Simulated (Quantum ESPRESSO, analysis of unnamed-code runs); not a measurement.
# LiF (Fm-3m):H_F (0), modes by finite differences (Quantum ESPRESSO)

Aim: the highest vibrational modes at H_F in LiF (Fm-3m), charge 0, from forces under small displacements. Model: a cell of 64 host atoms with 1 F taken out and 1 H put in.

Main program and level: Quantum ESPRESSO 7.5; Quantum ESPRESSO plane-wave DFT, LDA-PW92, PseudoDojo 0.4.1 SR LDA standard potentials; relaxation and finite-displacement force constants of a defect supercell.

### Step 1. Starting point

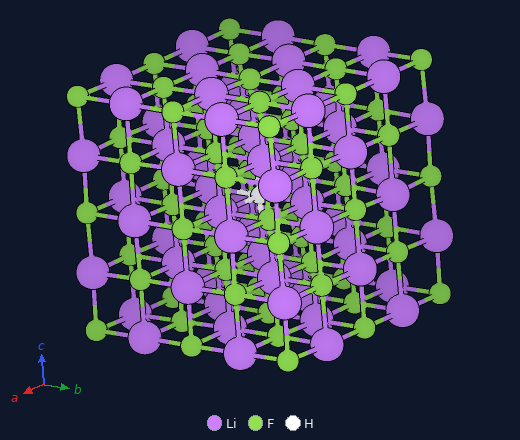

The cell as given, slightly off an axis (lithium purple, fluorine green, hydrogen white). Some periodic images of atoms are drawn too.

The cell holds 64 atoms: 32 Li, 31 F and 1 H. Its edges and angles: a = 7.810 Å, b = 7.810 Å, c = 7.810 Å, α = 90.0°, β = 90.0°, γ = 90.0°. It derives from LiF. Nearest the centre at fractional (0.250, 0.500, 0.500): H31 at 0.01 Å, Li12 at 1.94 Å, Li27 at 1.95 Å, Li57 at 1.95 Å, Li19 at 1.95 Å, Li28 at 1.96 Å, Li25 at 1.96 Å, F53 at 2.73 Å.

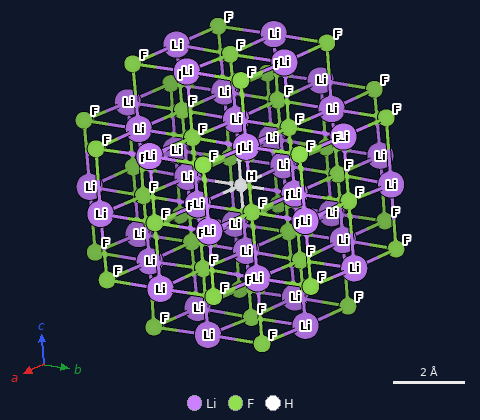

The atoms within 5 Å of the centre.

The host's cell was relaxed beforehand at this level; the supercell's shortest repeat is 7.8 Å, and it is sampled at the zone centre.

### Step 2. Relaxation

Harmonic modes want a structure without forces; the start is slightly displaced and has no symmetry.

File pw.in:

```
&CONTROL
  calculation = 'relax'
  prefix = 'pwscf'
  outdir = './tmp'
  pseudo_dir = './pseudo'
  tprnfor = .true.
  disk_io = 'low'
  nstep = 90
  forc_conv_thr = 0.00047
  etot_conv_thr = 0.0001
/
&SYSTEM
  ibrav = 0
  nat = 64
  ntyp = 3
  ecutwfc = 84
  nbnd = 165
  occupations = 'smearing'
  smearing = 'fd'
  degauss = 0.00073499
  nosym = .true.
/
&ELECTRONS
  conv_thr = 6d-08
  electron_maxstep = 100
  mixing_beta = 0.5
/
&IONS
  ion_dynamics = 'bfgs'
/
ATOMIC_SPECIES
Li     6.9400 Li.upf
F     18.9984 F.upf
H      1.0080 H.upf
CELL_PARAMETERS angstrom
   7.8097233916    0.0000000000    0.0000000000
   0.0000000000    7.8097233916    0.0000000000
   0.0000000000    0.0000000000    7.8097233916
ATOMIC_POSITIONS crystal
Li     0.0000023627    0.0005737954   -0.0005265318
Li    -0.0017105443    0.2491267217    0.2480953617
Li     0.2501155168    0.0025741281    0.2490546275
Li     0.2488082646    0.2509408311    0.0006854667
F      0.0002024673   -0.0017871338    0.2499438165
F      0.0013354568    0.2474181905   -0.0008789346
F      0.2463483545   -0.0024767927   -0.0035373885
F      0.2495484645    0.2475656376    0.2505210127
Li     0.0003010691   -0.0003590350    0.4951661034
Li    -0.0010346581    0.2499068451    0.7502176306
Li     0.2470610948   -0.0009176124    0.7481205754
Li     0.2484464804    0.2520376495    0.4984489822
F     -0.0000624639    0.0016986322    0.7488790888
F     -0.0002145440    0.2502121666    0.5001225045
F      0.2476470566    0.0001462412    0.5026098685
F      0.2470284261    0.2516506014    0.7502292412
Li    -0.0012320610    0.5038421653    0.0014640590
Li    -0.0023034534    0.7501431220    0.2511076377
Li     0.2496374095    0.5013116539    0.2498722413
Li     0.2512815708    0.7527629453   -0.0012977327
F      0.0003901648    0.4991101332    0.2502444422
F     -0.0022802239    0.7488873455   -0.0003768302
F      0.2517262402    0.5021996080   -0.0025420768
F      0.2484737442    0.7512424962    0.2461731939
Li    -0.0008896023    0.4998131427    0.5024143268
Li     0.0013241261    0.7493715269    0.7492920827
Li     0.2495194540    0.5029262164    0.7491778999
Li     0.2494167264    0.7506772117    0.4997680383
F     -0.0003789204    0.4978602306    0.7499778709
F     -0.0008519787    0.7522397614    0.5012543757
H      0.2499536278    0.5012837478    0.4993472185
F      0.2520208008    0.7499896292    0.7511204923
Li     0.4975206038    0.0006658623   -0.0032425043
Li     0.4960907791    0.2494151966    0.2482715247
Li     0.7503150934    0.0043114650    0.2484025237
Li     0.7488016024    0.2503945158    0.0009469221
F      0.4996611799   -0.0003955268    0.2513492084
F      0.5009985776    0.2480146368   -0.0001520822
F      0.7500677748   -0.0020253303    0.0004990684
F      0.7483521379    0.2518670316    0.2503702037
Li     0.5001715294   -0.0011351779    0.4997721882
Li     0.4961629634    0.2478269253    0.7506969001
Li     0.7459116983    0.0016260663    0.7466463028
Li     0.7514534545    0.2483760685    0.5014961946
F      0.5002515157   -0.0029517722    0.7523992183
F      0.5027690619    0.2498736097    0.4994738938
F      0.7496929463   -0.0018729581    0.5021100365
F      0.7489572769    0.2499016795    0.7484763294
Li     0.4987975123    0.4975458955    0.0024144312
Li     0.4997040467    0.7518552289    0.2500255923
Li     0.7486662712    0.4993725413    0.2489239740
Li     0.7500152869    0.7492792315   -0.0005760544
F      0.4973521956    0.4984503050    0.2531769196
F      0.4987107740    0.7479754204    0.0006478968
F      0.7527029233    0.4972072808   -0.0004005043
F      0.7487860276    0.7466176405    0.2514115610
Li     0.4999549717    0.5001372171    0.4985550484
Li     0.5008734960    0.7489641810    0.7497255283
Li     0.7478713828    0.4976642526    0.7525651328
Li     0.7490260128    0.7505602254    0.4999350993
F      0.4991527001    0.4990243682    0.7512101887
F      0.4994202081    0.7497091248    0.5000426806
F      0.7522596991    0.5013070456    0.5007348537
F      0.7489175582    0.7473456767    0.7518237456
K_POINTS gamma
```

The run is started by

```console
> OMP_NUM_THREADS=1 mpirun -n 4 pw.x -in pw.in > pw.out
```

The program printed:

```text
[shortened: banners, details of potentials and solvers, and blank lines are left out]
     gamma-point specific algorithms are used
     one sub-group per band group will be used
     scalapack distributed-memory algorithm (size of sub-group:  2*  2 procs)
     bravais-lattice index     =            0
     lattice parameter (alat)  =      14.7582  a.u.
     unit-cell volume          =    3214.4269 (a.u.)^3
     number of atoms/cell      =           64
     number of atomic types    =            3
     number of electrons       =       314.00
     number of Kohn-Sham states=          165
     kinetic-energy cutoff     =      84.0000  Ry
     charge density cutoff     =     336.0000  Ry
     scf convergence threshold =      6.0E-08
     mixing beta               =       0.5000
     number of iterations used =            8  plain     mixing
     energy convergence thresh.=      1.0E-04
     force convergence thresh. =      4.7E-04
     Exchange-correlation= SLA  PW   NOGX NOGC
                           (   1   4   0   0   0   0   0)
     nstep                     =           90
     crystal axes: (cart. coord. in units of alat)
               a(1) = (   1.000000   0.000000   0.000000 )
               a(2) = (   0.000000   1.000000   0.000000 )
               a(3) = (   0.000000   0.000000   1.000000 )
     PseudoPot. # 1 for Li read from file:
     Li.upf
     Pseudo is Norm-conserving, Zval =  3.0
     PseudoPot. # 2 for F  read from file:
     F.upf
     Pseudo is Norm-conserving + core correction, Zval =  7.0
     PseudoPot. # 3 for H  read from file:
     H.upf
     Pseudo is Norm-conserving, Zval =  1.0
     atomic species   valence    mass     pseudopotential
     Li                3.00     6.94000     Li( 1.00)
     F                 7.00    18.99840     F ( 1.00)
     H                 1.00     1.00800     H ( 1.00)
     No symmetry found
     site n.     atom                  positions (alat units)
         1        Li     tau(   1) = (   0.0000024   0.0005738  -0.0005265  )
         2        Li     tau(   2) = (  -0.0017105   0.2491267   0.2480954  )
         3        Li     tau(   3) = (   0.2501155   0.0025741   0.2490546  )
         4        Li     tau(   4) = (   0.2488083   0.2509408   0.0006855  )
[...]
number of k points=     1  Fermi-Dirac smearing, width (Ry)=  0.0007
                       cart. coord. in units 2pi/alat
        k(    1) = (   0.0000000   0.0000000   0.0000000), wk =   2.0000000
     Dense  grid:   167074 G-vectors     FFT dimensions: (  90,  90,  90)
     starting charge     313.8509, renormalised to     314.0000
     Self-consistent Calculation
     iteration #  1     ecut=    84.00 Ry     beta= 0.50
     total energy              =   -1987.91578554 Ry
     estimated scf accuracy    <       3.49522793 Ry
     iteration #  2     ecut=    84.00 Ry     beta= 0.50
     total energy              =   -1988.93055899 Ry
     estimated scf accuracy    <       0.39138183 Ry
     iteration #  3     ecut=    84.00 Ry     beta= 0.50
     total energy              =   -1988.96858536 Ry
     estimated scf accuracy    <       0.03282872 Ry
[...]
estimated scf accuracy    <       0.00003933 Ry
     iteration #  7     ecut=    84.00 Ry     beta= 0.50
     total energy              =   -1988.97188584 Ry
     estimated scf accuracy    <       0.00000211 Ry
     iteration #  8     ecut=    84.00 Ry     beta= 0.50
     total energy              =   -1988.97188601 Ry
     estimated scf accuracy    <       0.00000013 Ry
     iteration #  9     ecut=    84.00 Ry     beta= 0.50
     End of self-consistent calculation
          k = 0.0000 0.0000 0.0000 ( 20926 PWs)   bands (ev):
   -38.4095 -38.3778 -38.3587 -38.3573 -38.3461 -38.3412 -38.3347 -38.3247
   -38.3170 -38.3118 -38.3007 -38.2784 -38.2776 -38.2747 -38.2694 -38.2622
   -38.2549 -38.2536 -38.2412 -38.2370 -38.2299 -38.2269 -38.2212 -38.2140
   -38.2051 -38.1986 -38.1928 -38.1842 -38.1730 -38.1651 -38.1525 -38.1396
[...]
the Fermi energy is     6.0396 ev
!    total energy              =   -1988.97188604 Ry
     estimated scf accuracy    <          2.3E-09 Ry
     smearing contrib. (-TS)   =       0.00000000 Ry
     internal energy E=F+TS    =   -1988.97188604 Ry
     The total energy is F=E-TS. E is the sum of the following terms:
     one-electron contribution =    -748.21075004 Ry
     hartree contribution      =     502.98664431 Ry
     xc contribution           =    -442.96541883 Ry
     ewald contribution        =   -1300.78236148 Ry
     convergence has been achieved in   9 iterations
     Forces acting on atoms (cartesian axes, Ry/au):
     atom    1 type  1   force =    -0.00189721   -0.00272959   -0.00305576
     atom    2 type  1   force =     0.00099713    0.00289910    0.00188966
     atom    3 type  1   force =    -0.00105013   -0.00559689    0.00074273
     atom    4 type  1   force =    -0.00198231    0.00047334   -0.00427064
[...]
Total force =     0.042724     Total SCF correction =     0.000035
     BFGS Geometry Optimization
     Energy error            =      1.8E-03 Ry
     Gradient error          =      7.7E-03 Ry/Bohr
     number of scf cycles    =   1
     number of bfgs steps    =   0
     energy             new  =   -1988.9718860400 Ry
     new trust radius        =       0.0109346264 bohr
     new conv_thr            =       0.0000000600 Ry
ATOMIC_POSITIONS (crystal)
Li              -0.0001261896        0.0003888420       -0.0007335864
Li              -0.0016429798        0.2493231608        0.2482234029
Li               0.2500443610        0.0021948900        0.2491049537
Li               0.2486739459        0.2509729043        0.0003960937
[...]
Self-consistent Calculation
[...]
k = 0.0000 0.0000 0.0000 ( 20926 PWs)   bands (ev):
[...]
the Fermi energy is     6.0506 ev
!    total energy              =   -1988.97810977 Ry
[...]
convergence has been achieved in   4 iterations
     Forces acting on atoms (cartesian axes, Ry/au):
[...]
Total force =     0.003193     Total SCF correction =     0.000027
[...]
number of scf cycles    =  10
     number of bfgs steps    =   9
     energy             old  =   -1988.9780974765 Ry
     energy             new  =   -1988.9781097711 Ry
     CASE: energy            _new < energy            _old
     WARNING: bfgs curvature condition failed, Theta= 0.993
     new trust radius        =       0.0015246971 bohr
[...]
ATOMIC_POSITIONS (crystal)
[...]
Self-consistent Calculation
[...]
k = 0.0000 0.0000 0.0000 ( 20926 PWs)   bands (ev):
[...]
the Fermi energy is     6.0507 ev
!    total energy              =   -1988.97812531 Ry
[...]
convergence has been achieved in   4 iterations
     Forces acting on atoms (cartesian axes, Ry/au):
[...]
Total force =     0.002727     Total SCF correction =     0.000043
[...]
number of scf cycles    =  11
     number of bfgs steps    =  10
     energy             old  =   -1988.9781097711 Ry
     energy             new  =   -1988.9781253081 Ry
     CASE: energy            _new < energy            _old
     new trust radius        =       0.0022870456 bohr
[...]
ATOMIC_POSITIONS (crystal)
[...]
Self-consistent Calculation
     iteration #  1     ecut=    84.00 Ry     beta= 0.50
     total energy              =   -1988.97814397 Ry
     estimated scf accuracy    <       0.00000285 Ry
     iteration #  2     ecut=    84.00 Ry     beta= 0.50
     total energy              =   -1988.97814418 Ry
     estimated scf accuracy    <       0.00000023 Ry
     iteration #  3     ecut=    84.00 Ry     beta= 0.50
     total energy              =   -1988.97814420 Ry
     estimated scf accuracy    <       0.00000001 Ry
     iteration #  4     ecut=    84.00 Ry     beta= 0.50
     total energy              =   -1988.97814420 Ry
     estimated scf accuracy    <          1.4E-09 Ry
     iteration #  5     ecut=    84.00 Ry     beta= 0.50
     End of self-consistent calculation
          k = 0.0000 0.0000 0.0000 ( 20926 PWs)   bands (ev):
   -38.3649 -38.3041 -38.3035 -38.3018 -38.3016 -38.3006 -38.2899 -38.2738
   -38.2729 -38.2724 -38.2709 -38.2705 -38.2703 -38.2698 -38.2683 -38.2671
   -38.2666 -38.2666 -38.2634 -38.2527 -38.2487 -38.2484 -38.2476 -38.2441
   -38.2436 -38.2427 -38.2282 -38.2179 -38.2174 -38.2158 -38.2055 -38.2041
[...]
the Fermi energy is     6.0507 ev
!    total energy              =   -1988.97814420 Ry
     estimated scf accuracy    <          5.9E-11 Ry
     smearing contrib. (-TS)   =       0.00000000 Ry
     internal energy E=F+TS    =   -1988.97814420 Ry
     The total energy is F=E-TS. E is the sum of the following terms:
     one-electron contribution =    -748.19035225 Ry
     hartree contribution      =     502.94750518 Ry
     xc contribution           =    -442.96074653 Ry
     ewald contribution        =   -1300.77455060 Ry
     convergence has been achieved in   5 iterations
     Forces acting on atoms (cartesian axes, Ry/au):
     atom    1 type  1   force =     0.00003401    0.00023219   -0.00006259
     atom    2 type  1   force =    -0.00026384   -0.00007663    0.00009638
     atom    3 type  1   force =     0.00014185   -0.00011987    0.00018898
     atom    4 type  1   force =    -0.00000437    0.00000581   -0.00002194
[...]
Total force =     0.002035     Total SCF correction =     0.000018
     Energy error            =      1.9E-05 Ry
     Gradient error          =      4.6E-04 Ry/Bohr
     bfgs converged in  12 scf cycles and  11 bfgs steps
     (criteria: energy <  1.0E-04 Ry, force <  4.7E-04 Ry/Bohr)
     End of BFGS Geometry Optimization
     Final energy             =   -1988.9781442014 Ry
Begin final coordinates
ATOMIC_POSITIONS (crystal)
Li              -0.0007699113       -0.0003922399       -0.0003601667
Li              -0.0003363910        0.2502576113        0.2498809362
Li               0.2491759538        0.0000696477        0.2493623779
Li               0.2491810891        0.2498503992       -0.0002936098
[...]
End final coordinates
   JOB DONE.
```

The job ended after 3.4 min (4 MPI ranks of Arm Neoverse V1, shared host; peak memory 0.79 GiB).

Relaxation path:

| step | energy less that of the first step (eV) |
| --- | --- |
| 0 | 0.0000 |
| 1 | -0.0226 |
| 2 | -0.0429 |
| 3 | -0.0645 |
| 4 | -0.0772 |
| 5 | -0.0790 |
| 6 | -0.0810 |
| 7 | -0.0833 |
| 8 | -0.0845 |
| 9 | -0.0847 |
| 10 | -0.0849 |
| 11 | -0.0851 |

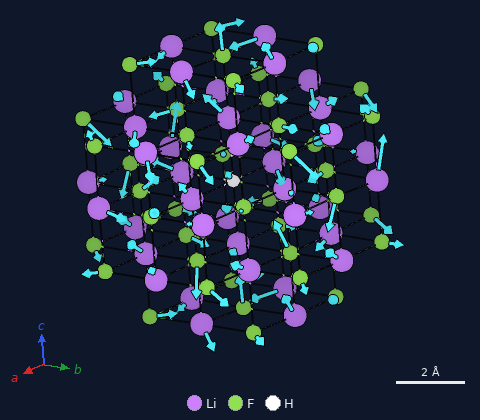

Displacements in the relaxation near the centre, exaggerated; the longest in the cell stands for 0.04 Å.

The atoms that moved most (Å):

| atom | dx | dy | dz | length |
| --- | --- | --- | --- | --- |
| Li43 | 0.026 | -0.016 | 0.025 | 0.039 |
| F7 | 0.023 | 0.019 | 0.024 | 0.038 |
| Li35 | -0.009 | -0.035 | 0.011 | 0.038 |
| Li9 | -0.008 | 0.003 | 0.034 | 0.035 |
| F55 | -0.027 | 0.019 | 0.005 | 0.033 |
| Li17 | 0.006 | -0.030 | -0.012 | 0.033 |
| F53 | 0.018 | 0.011 | -0.025 | 0.032 |
| F23 | -0.019 | -0.017 | 0.020 | 0.032 |

From the first step to the last the energy fell by 0.085 eV, and the largest move was 0.039 Å (Li43).

[end of part 1 of 2]

[Logs are printed without paths, hosts, clocks, repeated set-up lines and the standing remarks that a program may print on its own settings, such as how far it seeks lower states.]

[Hosts, paths, dates, database ids (printed as entryN), source tags and the programs' standing remarks are cut or masked in the printed files.]
